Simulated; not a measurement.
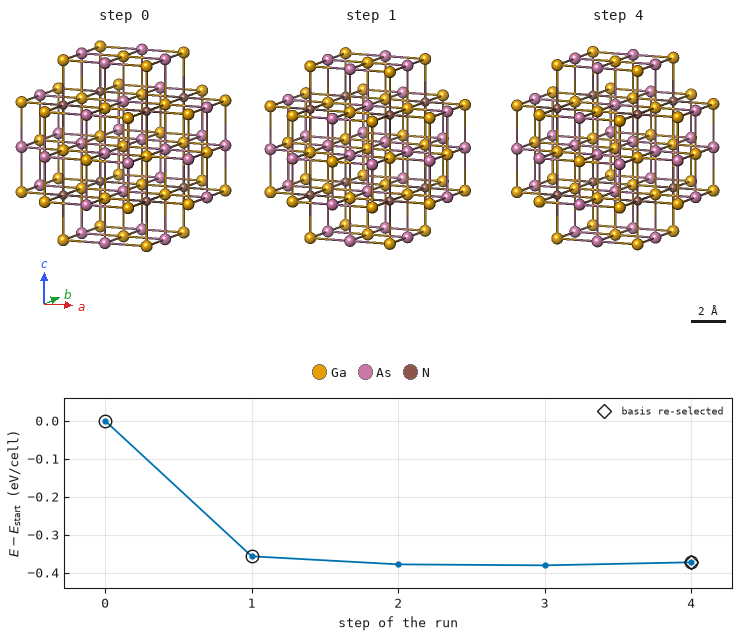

Frames of a relaxation of crystalline Ga$_{4}$As$_{3}$N (a generated structure, set up in Pm-3m) (coarse preliminary run), marked on the history of the run. Style: ball-and-stick. Shown: the cell of the calculation, slightly off an axis.

These are results of DFT PBE, scalar-relativistic, plane waves, PAW, not measurements. (plane-wave cutoff 420 eV; k-point mesh 4 × 4 × 4; occupations gaussian; smearing width 0.1 eV; no spin polarisation; cell and atoms relaxed; force threshold 0.04 eV/Å; at most 70 steps)

Q: What happens along the run?

A: The energy falls by 0.373 eV per cell of the calculation in 3 accepted moves (4 points after the start). All forces vanish by symmetry, so only the cell relaxes. Pressure: −6.53 GPa at the start and −0.09 GPa at the end. At 1 point the geometry stayed and the basis and grid were re-selected for the new cell (energy shift of 8.0 meV per cell of the calculation at most each time). The atoms keep their places relative to the cell (all moves are under 0.005 Å). Cell: a = b = c 5.384 → 5.187 Å (−3.7 %). Volume −10.6 %. Some distances before and after: As–Ga 2.692 → 2.593 Å, Ga–N 2.692 → 2.593 Å. The space group stays Pm-3m (No. 221). Energy changes below include the shifts from bases selected anew. From step 0 to 1: volume −13.1 %, energy −0.357 eV per cell of the calculation. From step 1 to 4: volume +2.8 %, energy −15.8 meV per cell of the calculation.

```tsv
step	E − E(0), meV/atom	pressure, GPa	volume, Å³/atom	note
0	0.00	-6.53	19.512	
1	-44.60	2.33	16.962	
2	-47.25	-0.58	17.564	
3	-47.58	-0.05	17.441	
4	-46.57	-0.09	17.441	same geometry, new basis
```

The PBE cell relaxation behind this (8 atoms in its input) needed 24 s (wall time) on one thread of Intel Xeon Platinum 8488C (Sapphire Rapids), with a peak memory of 0.5 GiB. Command: `dft run input.yaml --threads 1 --pin off --max-ram 2560MiB --backend cpu --events-out ev --progress --plain --runs-dir out`. The host was shared, so the time is rough. The program was a development build.
